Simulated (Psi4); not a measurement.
**Run report: H₂O₂, property calculation**

- system: H₂O₂
- method: CAM-B3LYP/def2-TZVPD, RKS (Psi4 1.11)

The geometry comes from this level: PBE0-D4/def2-TZVP.

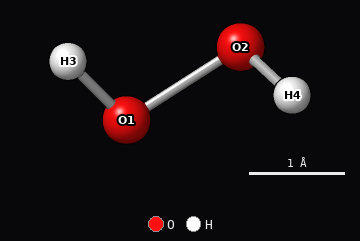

Fig. 1: The input geometry (ball-and-stick view, seen at a tilt; atoms are numbered from 1 in the order of the input). Bond lengths as drawn: H–O 0.96 Å and O–O 1.43 Å.

Input (input.in)
```
memory 1.6 GB

molecule m {
  O     -0.486800    -0.581100     0.030600
  O      0.048300     0.728400     0.206900
  H      0.186400    -1.117000     0.467400
  H      0.252100     0.969800    -0.704900
  units angstrom
  symmetry c1
}

set globals {
  basis def2-TZVPD
  puream true
  scf_type df
  dft_radial_points 99
  dft_spherical_points 590
  df_basis_scf cc-pvqz-jkfit
}

E, wfn = energy("cam-b3lyp", return_wfn=True)
oeprop(wfn, "DIPOLE", "QUADRUPOLE", "MULLIKEN_CHARGES", "LOWDIN_CHARGES")
```

Hardware: 1 thread of Intel Xeon (Granite Rapids), 12 GiB of memory available, shared host.

Run as:
```bash
psi4 -i input.in -o input.out -n 1
```

What the program printed
```
Psi4 1.11 release

   => Loading Basis Set <=

    Name: DEF2-TZVPD
    Role: ORBITAL
    Keyword: BASIS

         ---------------------------------------------------------
                                   SCF
                              RKS Reference
                        1 Threads,   1525 MiB Core
         ---------------------------------------------------------

  ==> Geometry <==

    Molecular point group: c1
    Full point group: C1

    Geometry (in Angstrom), charge = 0, multiplicity = 1:

       Center              X                  Y                   Z               Mass
    ------------   -----------------  -----------------  -----------------  -----------------
         O           -0.293541768720    -0.646021863298    -0.074072360157    15.994914619570
         O            0.241558231280     0.663478136702     0.102227639843    15.994914619570
         H            0.379658231280    -1.181921863298     0.362727639843     1.007825032230
         H            0.445358231280     0.904878136702    -0.809572360157     1.007825032230

  Running in c1 symmetry.

  Rotational constants: A =     10.20079  B =      0.91052  C =      0.88068 [cm^-1]
  Rotational constants: A = 305812.07922  B =  27296.64642  C =  26402.17796 [MHz]
  Nuclear repulsion =   37.283118773714371

  Charge       = 0
  Multiplicity = 1
  Electrons    = 18
  Nalpha       = 9
  Nbeta        = 9

  ==> Algorithm <==

  SCF Algorithm Type is DF.
  DIIS enabled.
  MOM disabled.
  Fractional occupation disabled.
  Guess Type is SAD.
  Energy threshold   = 1.00e-06
  Density threshold  = 1.00e-06
  Integral threshold = 1.00e-12

  ==> Primary Basis <==

  Basis Set: DEF2-TZVPD
    Blend: DEF2-TZVPD
    Number of shells: 38
    Number of basis functions: 98
    Number of Cartesian functions: 110
    Spherical Harmonics?: true
    Max angular momentum: 3

  ==> DFT Potential <==

   => LibXC <=

    Version 7.1.2

   => Composite Functional: CAM-B3LYP <=

    CAM-B3LYP Hyb-GGA Exchange-Correlation Functional

    Deriv               =              1
    GGA                 =           TRUE
    Meta                =          FALSE

    Exchange Hybrid     =           TRUE
    MP2 Hybrid          =          FALSE

   => Exchange Functionals <=

    0.3500         Becke 88 [omega = 0.3300]
    0.4600   Short-range recipe for B88 functional - erf [omega = 0.3300]

   => Exact (HF) Exchange <=

    0.4600            HF,LR [omega = 0.3300]
    0.1900               HF

   => Correlation Functionals <=

    0.1900   Vosko, Wilk & Nusair (VWN5)
    0.8100   Lee, Yang & Parr

   => LibXC Density Thresholds  <==

    XC_HYB_GGA_XC_CAM_B3LYP:  1.00E-14

   => Molecular Quadrature <=

    Radial Scheme          =       TREUTLER
    Pruning Scheme         =           NONE
    Nuclear Scheme         =       TREUTLER

    Blocking Scheme        =         OCTREE
    BS radius alpha        =              1
    Pruning alpha          =              1
    Radial Points          =             99
    Spherical Points       =            590
    Total Points           =         228036
    Total Blocks           =           1717
    Max Points             =            256
    Max Functions          =             98
    Weights Tolerance      =       1.00E-15

   => Loading Basis Set <=

    Name: CC-PVQZ-JKFIT
    Role: JKFIT
    Keyword: DF_BASIS_SCF

  ==> Integral Setup <==

  DFHelper Memory: AOs need 0.071 GiB; user supplied 0.520 GiB.
  SCF_SUBTYPE=INCORE selected. In-core MEM_DF algorithm will be used.
  Using in-core AOs.

  ==> MemDFJK: Density-Fitted J/K Matrices <==

    J tasked:                   Yes
    K tasked:                   Yes
    wK tasked:                  Yes
    Omega:                3.300E-01
    Memory [MiB]:               532
    Algorithm:                 Core
    Schwarz Cutoff:           1E-12
    Mask sparsity (%):       0.0625
    Fitting Condition:        1E-10

   => Auxiliary Basis Set <=

  Basis Set: CC-PVQZ-JKFIT
    Blend: CC-PVQZ-JKFIT
    Number of shells: 82
    Number of basis functions: 314
    Number of Cartesian functions: 416
    Spherical Harmonics?: true
    Max angular momentum: 5

  Cached 100.0% of DFT collocation blocks in 0.597 [GiB].

  Minimum eigenvalue in the overlap matrix is 4.1189388111E-04.
  Reciprocal condition number of the overlap matrix is 5.4978850952E-05.
    Using symmetric orthogonalization.

  ==> Pre-Iterations <==

  SCF Guess: Superposition of Atomic Densities via on-the-fly atomic UHF (no occupation information).

   -------------------------
    Irrep   Nso     Nmo
   -------------------------
     A         98      98
   -------------------------
    Total      98      98
   -------------------------

  ==> Iterations <==

                           Total Energy        Delta E     RMS |[F,P]|

   @DF-RKS iter SAD:  -151.02874795131163   -1.51029e+02   0.00000e+00
   @DF-RKS iter   1:  -151.47434320804280   -4.45595e-01   5.23482e-03 ADIIS/DIIS
   @DF-RKS iter   2:  -151.47753997211478   -3.19676e-03   5.42609e-03 ADIIS/DIIS
   @DF-RKS iter   3:  -151.57029187918724   -9.27519e-02   4.29556e-04 ADIIS/DIIS
   @DF-RKS iter   4:  -151.57083453683083   -5.42658e-04   5.67594e-05 DIIS
   @DF-RKS iter   5:  -151.57085303990317   -1.85031e-05   8.12385e-06 DIIS
   @DF-RKS iter   6:  -151.57085350880021   -4.68897e-07   1.56937e-06 DIIS
   @DF-RKS iter   7:  -151.57085354680947   -3.80093e-08   5.44755e-07 DIIS
  Energy and wave function converged.

  ==> Post-Iterations <==

   Electrons on quadrature grid:
      Ntotal   =   17.9999999941 ; deviation = -5.885e-09

    Orbital Energies [Eh]
    ---------------------

    Doubly Occupied:

       1A    -19.268038     2A    -19.268009     3A     -1.221891
       4A     -0.984860     5A     -0.619805     6A     -0.579366
       7A     -0.508096     8A     -0.401177     9A     -0.362363

    Virtual:

      10A      0.029419    11A      0.029816    12A      0.073639
      13A      0.093695    14A      0.117423    15A      0.125007
      16A      0.133421    17A      0.135994    18A      0.164519
      19A      0.201781    20A      0.255287    21A      0.263308
      22A      0.289585    23A      0.292809    24A      0.300271
      25A      0.304790    26A      0.318550    27A      0.445466
      28A      0.455001    29A      0.455854    30A      0.489539
      31A      0.518713    32A      0.523153    33A      0.563070
      34A      0.587622    35A      0.609953    36A      0.630933
      37A      0.720352    38A      0.755420    39A      0.781378
      40A      0.830834    41A      0.883666    42A      0.884720
      43A      0.926797    44A      0.969139    45A      0.995396
      46A      1.224279    47A      1.516809    48A      1.551618
      49A      1.610075    50A      1.634751    51A      1.761567
      52A      1.806305    53A      1.873211    54A      1.929700
      55A      1.967608    56A      2.139161    57A      2.233366
      58A      2.326742    59A      2.387047    60A      2.437326
      61A      2.552316    62A      2.562504    63A      2.731012
      64A      2.879848    65A      2.880130    66A      2.912991
      67A      2.957856    68A      3.183870    69A      3.208948
      70A      3.885925    71A      3.906542    72A      4.210315
      73A      4.839936    74A      4.907703    75A      4.936455
      76A      5.008510    77A      5.140110    78A      5.406729
      79A      5.490929    80A      5.513985    81A      5.556665
      82A      5.924012    83A      5.931888    84A      6.173585
      85A      6.267164    86A      6.475521    87A      6.485991
      88A      6.508105    89A      6.545451    90A      6.569906
      91A      6.804392    92A      6.893797    93A      7.100390
      94A      7.171106    95A      7.349096    96A      8.148968
      97A     43.544770    98A     44.144339

    Final Occupation by Irrep:
              A
    DOCC [     9 ]
    NA   [     9 ]
    NB   [     9 ]

  @DF-RKS Final Energy:  -151.57085354680947

   => Energetics <=

    Nuclear Repulsion Energy =             37.2831187737143708
    One-Electron Energy =                -282.2734708781512154
    Two-Electron Energy =                 106.5495944593797901
    DFT Exchange-Correlation Energy =     -13.1300959017524086
    Empirical Dispersion Energy =           0.0000000000000000
    VV10 Nonlocal Energy =                  0.0000000000000000
    Total Energy =                       -151.5708535468094738

Computation Completed

Properties will be evaluated at   0.000000,   0.000000,   0.000000 [a0]

Properties computed using the SCF density matrix

 Multipole Moments:

 ------------------------------------------------------------------------------------
     Multipole            Electronic (a.u.)      Nuclear  (a.u.)        Total (a.u.)
 ------------------------------------------------------------------------------------

 L = 1.  Multiply by 2.5417464519 to convert [e a0] to [Debye]
 Dipole X            :         -0.1879129            0.7731780            0.5852651
 Dipole Y            :          0.0631115           -0.2596362           -0.1965246
 Dipole Z            :          0.1017851           -0.4187680           -0.3169829
 Magnitude           :                                                    0.6939995

 ------------------------------------------------------------------------------------

	total time  =          6 seconds =       0.10 minutes

Properties will be evaluated at   0.000000,   0.000000,   0.000000 [a0]
OEProp: No title given, name of density matrix used for the following properties is 'SCF density'

 Multipole Moments:

 ------------------------------------------------------------------------------------
     Multipole            Electronic (a.u.)      Nuclear  (a.u.)        Total (a.u.)
 ------------------------------------------------------------------------------------

 L = 1.  Multiply by 2.5417464519 to convert [e a0] to [Debye]
 Dipole X            :         -0.1879129            0.7731780            0.5852651
 Dipole Y            :          0.0631115           -0.2596362           -0.1965246
 Dipole Z            :          0.1017851           -0.4187680           -0.3169829
 Magnitude           :                                                    0.6939995

 L = 2.  Multiply by 1.3450342976 to convert [e a0^2] to [Debye ang]
 Quadrupole XX       :        -14.6002319            5.3516746           -9.2485573
 Quadrupole XY       :        -10.4744400            9.8329006           -0.6415394
 Quadrupole XZ       :         -0.8378244            0.5308777           -0.3069467
 Quadrupole YY       :        -39.8659364           32.4114258           -7.4545105
 Quadrupole YZ       :         -1.2177845           -0.8422525           -2.0600369
 Quadrupole ZZ       :        -11.4222529            3.2656545           -8.1565985
 Traceless XX        :          7.3625752           -8.3245770           -0.9620019
 Traceless YY        :        -17.9031293           18.7351742            0.8320449
 Traceless ZZ        :         10.5405541          -10.4105972            0.1299570

 ------------------------------------------------------------------------------------
  Mulliken Charges: (a.u.)
   Center  Symbol    Alpha    Beta     Spin     Total
       1     O     4.16806  4.16806  0.00000 -0.33613
       2     O     4.16806  4.16806  0.00000 -0.33612
       3     H     0.33194  0.33194  0.00000  0.33612
       4     H     0.33194  0.33194  0.00000  0.33613

   Total alpha =  9.00000, Total beta =  9.00000, Total charge = -0.00000

  Lowdin Charges: (a.u.)
   Center  Symbol    Alpha    Beta     Spin     Total
       1     O     4.04308  4.04308  0.00000 -0.08615
       2     O     4.04308  4.04308  0.00000 -0.08615
       3     H     0.45693  0.45693  0.00000  0.08615
       4     H     0.45692  0.45692  0.00000  0.08615

  Total alpha =  9.00000, Total beta =  9.00000, Total charge = -0.00000

    Psi4 run time: 0:00:06.32
```

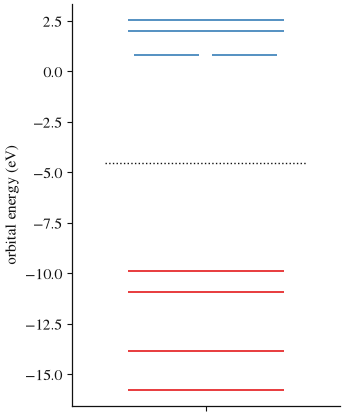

Fig. 2: Orbital energies near the frontier; the dotted line parts filled from empty levels, and levels within 0.02 eV of each other stand side by side. Highest filled −9.86 eV, lowest empty 0.80 eV, 10.66 eV apart.

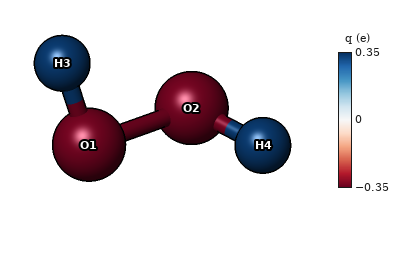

Fig. 3: Mulliken charges, as the colour of each atom (ball-and-stick view, seen at a tilt; atoms are numbered from 1 in the order of the input; Mulliken charges depend strongly on the basis). By element: O −0.34 and H +0.34 e.

Key numbers

- outcome: converged
- total energy: −151.570854 hartree
- basis functions: 98
- HOMO: −9.86 eV
- LUMO: 0.80 eV
- dipole moment: 1.76 D
- wall time: 7.8 s
- peak memory: 0.9 GiB
